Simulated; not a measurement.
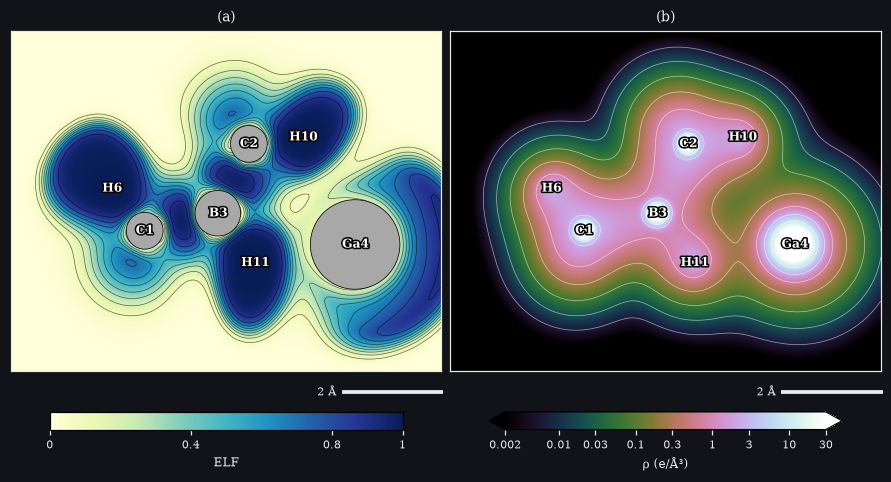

The picture shows: C₂H₇BGa (charge +1). (a) electron localisation function; (b) total electron density on the plane of atoms B3, C2 and H10. Grey discs cover the atomic cores in the ELF map.

Geometry: PBE0-D3(BJ)/def2-SVP; at this geometry the atoms fall into two loosely joined parts.

These are results of isolated molecule in a Gaussian basis; Kohn-Sham density functional theory, functional PBE0, not measurements.

The calculation's input:

```
crystal:
  periodic: [false, false, false]
  atoms:
    - {symbol: C, position_ang: [-0.920111, -0.279886, -0.282058]}
    - {symbol: C, position_ang: [-3.098568, -0.400292, 1.435102]}
    - {symbol: B, position_ang: [-2.347757, 0.086426, 0.162440]}
    - {symbol: Ga, position_ang: [-4.875395, 1.441821, -0.122626]}
    - {symbol: H, position_ang: [-0.318794, 0.642108, -0.387760]}
    - {symbol: H, position_ang: [-0.398152, -0.973862, 0.390745]}
    - {symbol: H, position_ang: [-0.941968, -0.707990, -1.300917]}
    - {symbol: H, position_ang: [-2.491854, -0.141823, 2.322807]}
    - {symbol: H, position_ang: [-3.129941, -1.505787, 1.424205]}
    - {symbol: H, position_ang: [-4.132738, -0.061434, 1.655414]}
    - {symbol: H, position_ang: [-2.928011, 0.876859, -0.634494]}
basis:
  gaussian: {orbitals: def2-TZVPD}
total_charge: 1
hamiltonian: {xc: {name: PBE0}}
output: {forces: true, orbitals: {seedname: orbitals}}
```

Launched as:

```sh
dft run input.yaml --threads 2 --pin off --max-ram 4350MiB --events-out events.jsonl --progress --plain --runs-dir runs
```

What does the map show?

Atoms in the plane: C, B, Ga and H.
Ga4···H11 (2.09 Å): the density falls to about 0.26 e/Å³ on the way; the ELF climbs to about 1 towards the hydrogen.
C–B (1.54 Å): the density is about 1.5 e/Å³ at the midpoint; the ELF peaks at about 1 between the atoms; a covalent bond.
C–H (1.10 Å): ρ at the midpoint is about 1.9 e/Å³; the ELF climbs to about 1 towards the hydrogen (a covalent bond by its length).
B–H (1.26 Å): the density is about 1 e/Å³ at the midpoint; the ELF climbs to about 1 towards the hydrogen: an ordinary covalent bond to hydrogen.

Cost: the run behind this (11 atoms in its input) took 8.1 s of wall time on 2 threads of Arm Neoverse V2. The host was shared, and the program was a development build.
